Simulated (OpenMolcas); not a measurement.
# A workflow on Si2H6 (disilane), part 2 of 3

OpenMolcas 26.06.

## Step 5: An energy scan at SC-NEVPT2(2,2)/ANO-RCC-VDZP (DKH2, pt2 variant SC-NEVPT2) (run 4)

Input file step4.inp:

```
* H6Si2 NEVPT2
>>> COPY $CurrDir/step2.RasOrb $Project.RasOrb
>>> ForEach K in (1, 2, 3, 4, 5, 6, 7, 8, 9)

&GATEWAY
 Coord=$CurrDir/point$K.xyz
 Basis=ANO-RCC-VDZP
 Group=NoSym

&SEWARD

&RASSCF
 FileOrb=$Project.RasOrb
 Spin=1
 Nactel=2 0 0
 Inactive=16
 Ras2=2
 OrbListing=Nothing

&CASPT2
 SC-NEVPT2
 Frozen=10
>>> EndDo
```

Command:

```sh
$ export MOLCAS_MEM=1860
$ pymolcas step4.inp > step4.log
```

Log:

```text
--- Start Module: gateway ---

                                              &GATEWAY

                       available to each process: 1.9 GB of memory, 1 thread

++    Symmetry information:
      ---------------------

                    Character Table for C1

                             E
                    a        1  x, y, xy, Rz, z, xz, Ry, yz, Rx, I
--

++    Basis set information:
      ----------------------

      Basis set label: SI.ANO-RCC...4S3P1D.

      Electronic valence basis set:
      ------------------
      Associated Effective Charge  14.000000 au
      Associated Actual Charge     14.000000 au
      Nuclear Model: Point charge

      Shell  nPrim  nBasis  Cartesian Spherical Contaminant
         s      17       4        X
         p      12       3        X
         d       5       1                 X

      Basis set label: H.ANO-RCC...2S1P.

      Electronic valence basis set:
      ------------------
      Associated Effective Charge   1.000000 au
      Associated Actual Charge      1.000000 au
      Nuclear Model: Point charge

      Shell  nPrim  nBasis  Cartesian Spherical Contaminant
         s       8       2        X
         p       4       1        X
--

++    Molecular structure info:
      -------------------------

                    ************************************************
                    **** Cartesian Coordinates / bohr, angstrom ****
                    ************************************************

     Center  Label                x              y              z                     x              y              z
        1      SI1             -0.510627       0.738692      -1.522416             -0.270212       0.390899      -0.805628
        2      SI2              0.686915      -0.953178       1.872719              0.363500      -0.504400       0.991000
        3      H3               1.708668       1.604187      -3.015300              0.904188       0.848899      -1.595628
[... 4 lines of this table left out ...]
        8      H8              -1.532568      -1.812625       3.368626             -0.811000      -0.959200       1.782600

                    ***************************************
                    *    InterNuclear Distances / bohr    *
                    ***************************************

               1 SI1           2 SI2           3 H3            4 H4            5 H5            6 H6
    1 SI1      0.000000
    2 SI2      3.977873        0.000000
    3 H3       2.811236        5.610420        0.000000
    4 H4       2.811162        5.610422        4.567382        0.000000
    5 H5       2.811165        5.610354        4.567432        4.567419        0.000000
    6 H6       5.610318        2.811086        6.483958        7.933084        6.488770        0.000000
    7 H7       5.610485        2.811258        6.488965        6.484101        7.933216        4.567369
    8 H8       5.610337        2.811138        7.933141        6.488836        6.483981        4.567384

               7 H7            8 H8
    7 H7       0.000000
    8 H8       4.567347        0.000000

                    *******************************************
                    *    InterNuclear Distances / angstrom    *
                    *******************************************

               1 SI1           2 SI2           3 H3            4 H4            5 H5            6 H6
    1 SI1      0.000000
    2 SI2      2.105000        0.000000
    3 H3       1.487642        2.968907        0.000000
    4 H4       1.487603        2.968908        2.416955        0.000000
    5 H5       1.487604        2.968872        2.416981        2.416974        0.000000
    6 H6       2.968852        1.487563        3.431163        4.198007        3.433709        0.000000
    7 H7       2.968941        1.487654        3.433812        3.431238        4.198077        2.416947
    8 H8       2.968862        1.487590        4.198037        3.433744        3.431175        2.416956

               7 H7            8 H8
    7 H7       0.000000
    8 H8       2.416936        0.000000

                    **************************************
                    *    Valence Bond Angles / degree    *
                    **************************************
                          Atom centers                 Phi
                      3 H3       1 SI1      4 H4       108.65
                      3 H3       1 SI1      5 H5       108.65
                      4 H4       1 SI1      5 H5       108.66
                      6 H6       2 SI2      7 H7       108.65
                      6 H6       2 SI2      8 H8       108.66
                      7 H7       2 SI2      8 H8       108.65
--

            Nuclear Potential Energy             96.74237137 au

--- Stop Module: gateway /rc=_RC_ALL_IS_WELL_ ---

--- Start Module: seward ---

                                              &SEWARD

                       available to each process: 1.9 GB of memory, 1 thread

               SEWARD will generate:
                  Multipole Moment integrals up to order  2
                  Kinetic Energy integrals
                  Nuclear Attraction integrals (point charge)
[... 116 lines left out ...]
                                         RASSCF iterations: Energy and convergence statistics
[... 22 lines left out ...]
      conf/sym  11     Coeff  Weight
[... 24 lines left out ...]
      Final state energy(ies):
[... 89 lines left out ...]
      Spin density orbitals for root   1 are written to the SPDORB.1 file
[... 93 lines left out ...]
      Reference energy:        -582.5620210449
[... 16 lines left out ...]
      Total energy:            -582.7635030058
[... 271 lines left out ...]
      Convergence after  9 iterations
[... 16 lines left out ...]
      Natural orbitals and occupation numbers for root  1
[... 23 lines left out ...]
::    RASSCF root number  1 Total energy:   -582.58359946
[... 98 lines left out ...]
 ###    WARNING: User changed nr of frozen orbitals.                         ###
[... 84 lines left out ...]
      Total energy:            -582.7824124197
[... 15 lines left out ...]
      Reference weight:           0.91628
[... 277 lines left out ...]
      Note: transformation to natural orbitals
[... 12 lines left out ...]
      *                                                    Final results                                                     *
[... 20 lines left out ...]
      Von Neumann Entropy (Root   1) =  0.10320
[... 143 lines left out ...]
      Imaginary shift                            0.00
[... 40 lines left out ...]
      Reference weight:           0.91608
[... 27 lines left out ...]
::    SC-NEVPT2 Root  1     Total energy:   -582.77658108
[... 266 lines left out ...]
      printout of CI-coefficients larger than  0.05 for root  1
[... 12 lines left out ...]
++    Final optimization conditions:
[... 46 lines left out ...]
      Dipole Moment (debye):
[... 132 lines left out ...]
 Compute H0 matrices for state    1
[... 29 lines left out ...]
  FINAL SC-NEVPT2 RESULT:
[... 197 lines left out ...]
      Nuclear repulsion energy =   73.48476490
[... 90 lines left out ...]
      energy=    -582.522937
[... 15 lines left out ...]
      RASSCF energy for state  1                   -582.52293718
[... 96 lines left out ...]
      Natural orbitals for root   1 are written to the RASORB.1 file
[... 92 lines left out ...]
  FINAL PC-NEVPT2 RESULT:
[... 15 lines left out ...]
      Reference energy:        -582.5229371770
[... 264 lines left out ...]
                                         RASSCF iterations: Energy and convergence statistics
[... 22 lines left out ...]
      conf/sym  11     Coeff  Weight
[... 24 lines left out ...]
      Final state energy(ies):
[... 87 lines left out ...]
      Spin density orbitals for root   1 are written to the SPDORB.1 file
[... 93 lines left out ...]
      Reference energy:        -582.4957896140
[... 16 lines left out ...]
      Total energy:            -582.6853382873
[... 271 lines left out ...]
      Convergence after  9 iterations
[... 16 lines left out ...]
      Natural orbitals and occupation numbers for root  1
[... 23 lines left out ...]
::    RASSCF root number  1 Total energy:   -582.48377847
[... 96 lines left out ...]
 ###    WARNING: User changed nr of frozen orbitals.                         ###
[... 84 lines left out ...]
      Total energy:            -582.6717265879
[... 15 lines left out ...]
      Reference weight:           0.91763
[... 277 lines left out ...]
      Note: transformation to natural orbitals
[... 12 lines left out ...]
      *                                                    Final results                                                     *
[... 20 lines left out ...]
      Von Neumann Entropy (Root   1) =  0.99174
[... 141 lines left out ...]
      Imaginary shift                            0.00
[... 40 lines left out ...]
      Reference weight:           0.91791
[... 27 lines left out ...]
::    SC-NEVPT2 Root  1     Total energy:   -582.66817319
[... 266 lines left out ...]
      printout of CI-coefficients larger than  0.05 for root  1
[... 12 lines left out ...]
++    Final optimization conditions:
[... 46 lines left out ...]
      Dipole Moment (debye):
[... 11 lines left out ...]
      LoProp population analysis for root number:  1
      -----------------------------------------------

++    LoProp analysis:
      ----------------

++    Static properties:
      ------------------

      LoProp Charges per center

                   SI1      SI2      H3       H4       H5       H6       H7       H8
      Nuclear     14.0000  14.0000   1.0000   1.0000   1.0000   1.0000   1.0000   1.0000
      Electronic -13.6678 -13.6678  -1.1107  -1.1107  -1.1107  -1.1107  -1.1107  -1.1107

      Total        0.3322   0.3322  -0.1107  -0.1107  -0.1107  -0.1107  -0.1107  -0.1107
--

      Natural Bond Order analysis for root number:  1

++    Natural Bond Order analysis
      ---------------------------
      Based on LoProp computed density
      -------------------------------------------------------------------------------------
      Atom A       Atom B       Bond Order
      -------------------------------------------------------------------------------------
      NBO located      1.003 non-bonded electrons on atom SI1
      NBO located      0.999 non-bonded electrons on atom SI1
      NBO located      1.000 non-bonded electrons on atom SI1
      NBO located      1.000 non-bonded electrons on atom SI1
      NBO located      1.000 non-bonded electrons on atom SI1
      NBO located      1.003 non-bonded electrons on atom SI2
      NBO located      0.999 non-bonded electrons on atom SI2
      NBO located      1.000 non-bonded electrons on atom SI2
      NBO located      1.000 non-bonded electrons on atom SI2
      NBO located      1.000 non-bonded electrons on atom SI2
      The remaining    9.405 electrons are to be considered as diffuse
--

--

      Average orbitals are written to the RASORB file
      Natural orbitals for root   1 are written to the RASORB.1 file
      Spin density orbitals for root   1 are written to the SPDORB.1 file

--- Stop Module: rasscf /rc=_RC_ALL_IS_WELL_ ---
--- Module rasscf spent 1 second ---

--- Start Module: caspt2 ---

                                              &CASPT2

                       available to each process: 1.9 GB of memory, 1 thread

 ###############################################################################
 ###    WARNING: User changed nr of frozen orbitals.                         ###
 ###############################################################################

++    Wave function specifications:
      -----------------------------

      Number of closed shell electrons          12
      Number of electrons in active shells       2
      Max number of holes in RAS1 space          0
      Max number of electrons in RAS3 space      0
      Number of inactive orbitals                6
      Number of active orbitals                  2
      Number of secondary orbitals              48
      Spin quantum number                      0.0
      State symmetry                             1
      Number of CSFs                             3
      Number of CASSCF root(s) available         1
      NEVPT2 state passed to geometry opt.       1
      A file JOBMIX will be created
      This is a CASSCF or RASSCF reference function
--

++    Orbital specifications:
      -----------------------

      Symmetry species                           1
                                                 a
      Frozen orbitals                           10
      Inactive orbitals                          6
      Active orbitals                            2
      Secondary orbitals                        48
      Deleted orbitals                           0
      Number of basis functions                 66
--

++    NEVPT2 specifications:
      ----------------------

      Type of calculation                        SS-NEVPT2
      Internal contraction for energies          partially and strongly contracted
                                                 (PC-NEVPT2 and SC-NEVPT2)
      Denominator threshold for SC-NEVPT2        1.00E-09
      Fock operator                              state-specific
      0th-order Hamiltonian                      DYALL
      IPEA shift                                 0.00
      Real shift                                 0.00
      Imaginary shift                            0.00
      The input orbitals will be transformed to quasi-canonical
--

--------------------------------------------------------------------------------
 Estimated memory requirements:
  POLY3 :                   250070
  RHS:                      284499
  SIGMA :                   306448
  PRPCTL:                        0
 Available workspace:    232488426

++ NEVPT2 computation for group   1

********************************************************************************
 Multi-State initialization phase begins for group   1
--------------------------------------------------------------------------------
********************************************************************************
 Compute H0 matrices for state    1
--------------------------------------------------------------------------------
--------------------------------------------------------------------------------
 H0 matrices have been computed.

********************************************************************************
  NEVPT2 EQUATION SOLUTION
--------------------------------------------------------------------------------

  Total nr of NEVPT2 parameters:
   Before reduction:       80190
   After  reduction:       75183

 Variance of |WF0>:       0.4517472957
-----------------------------------------------------------------------------------------------------------------------------

  FINAL PC-NEVPT2 RESULT:

      Reference energy:        -582.4805506346
      E2 (Non-variational):      -0.1871274333
      E2 (Variational):          -0.1871274333
      Total energy:            -582.6676780680
      Residual norm:              0.0000000000
      Reference weight:           0.91798

      Contributions to the PC-NEVPT2 correlation energy
      Active & Virtual Only:         -0.0000070533
      One Inactive Excited:          -0.0350074024
      Two Inactive Excited:          -0.1521129776

  FINAL SC-NEVPT2 RESULT:

      Reference energy:        -582.4805506346
      E2 (Non-variational):      -0.1871268977
      E2 (Variational):          -0.1871268977
      Total energy:            -582.6676775323
      Residual norm:              0.0000000000
      Reference weight:           0.91798

      Contributions to the SC-NEVPT2 correlation energy
      Active & Virtual only:         -0.0000070622
      One Inactive Excited:          -0.0350068637
      Two Inactive Excited:          -0.1521129718

   (Skip denominator check etc. with SC-NEVPT2 wavefunction)

   (Skipping property calculation,
    use PROP keyword to activate)
--

  Total SC-NEVPT2 energies:
::    SC-NEVPT2 Root  1     Total energy:   -582.66767753

  A NEW JOBIPH FILE NAMED 'JOBMIX' IS PREPARED.
********************************************************************************
--- Stop Module: caspt2 /rc=_RC_ALL_IS_WELL_ ---

>>> END FOREACH

.##################.
.# Happy landing! #.
.##################.

    Timing: Wall=45.55 User=37.89 System=7.33
```

Wall time 46 s (1 thread of Intel Xeon 6975P-C (Granite Rapids), shared host); peak memory 0.42 GiB.

The scan, from its lowest point:

| Si2–Si1 (Å) | energy (kJ/mol) |
| --- | --- |
| 2.105 | 49.6 |
| 2.338 | 0.0 |
| 2.572 | 15.3 |
| 2.923 | 81.9 |
| 3.391 | 176.8 |
| 3.975 | 254.8 |
| 4.677 | 290.6 |
| 5.612 | 299.9 |
| 7.015 | 301.2 |

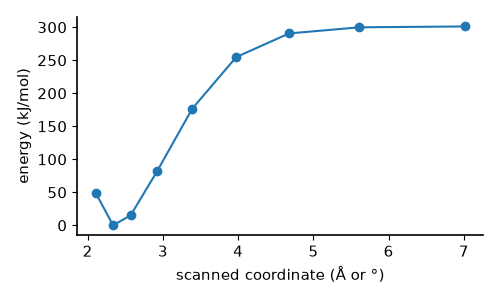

Energy along the scan.

[end of part 2 of 3]
